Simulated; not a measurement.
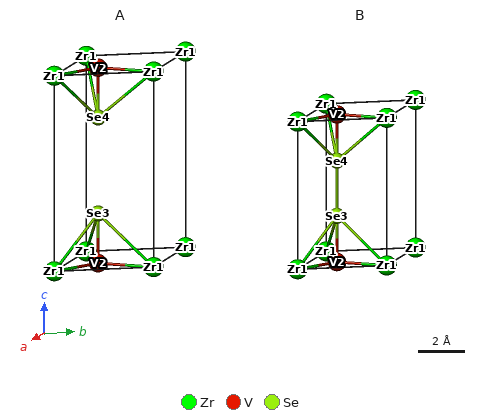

Two geometries of solid ZrVSe2 (a generated structure, set up in P-6m2) (coarse preliminary run), drawn at one scale. One is the start of a relaxation, the other its converged end. The picture is a ball-and-stick view of the cell of the calculation, seen slightly off an axis.

The calculation used DFT PBE, scalar-relativistic, plane waves, PAW. Settings: plane-wave cutoff 420 eV; k-point mesh 6 × 6 × 4; occupations gaussian; smearing width 0.1 eV; collinear spin; cell and atoms relaxed; force threshold 0.04 eV/Å; at most 70 steps.

Which of the two is the end point?

Structure A is the relaxed one. The largest moves relative to the cell, 0.51 Å, are those of Se3 and Se4. Se3 goes along −c. Zr and V stay in place. The volume changes by +63.9 %, with a = b 3.992 → 4.440 Å (+11.2 %), c 6.613 → 8.759 Å (+32.5 %). Among the contacts that change: Se3–Se4 2.477 → 4.301 Å, Zr1–Se3 3.097 → 3.397 Å, Zr1–V2 2.305 → 2.564 Å, V2–Se3 2.068 → 2.229 Å. The space group stays P-6m2 (No. 187). After 11 accepted moves (13 points after the start) the energy has fallen by 3.233 eV per cell of the calculation. Largest force component: 1.9 eV/Å at the start, 0.016 eV/Å at the end. Pressure: 27.69 GPa at the start and 0.04 GPa at the end. The SCF was repeated twice at an unchanged geometry on a basis and grid sized afresh for the cell, which shifted the energy by 97.8 meV per cell of the calculation at most.

Limits of the set-up: layers or molecules are held without a dispersion correction, so their spacing is unreliable.

Cost: the PBE cell relaxation behind this (4 atoms in its input) needed 2.4 min of wall time on one thread of AMD EPYC 9R45 (Zen 5), with a peak memory of 0.58 GiB. Launch command: `dft run input.yaml --threads 1 --pin off --max-ram 2560MiB --backend cpu --events-out ev --progress --plain --runs-dir out`. The host was shared, so the time is rough. The program was a development build.
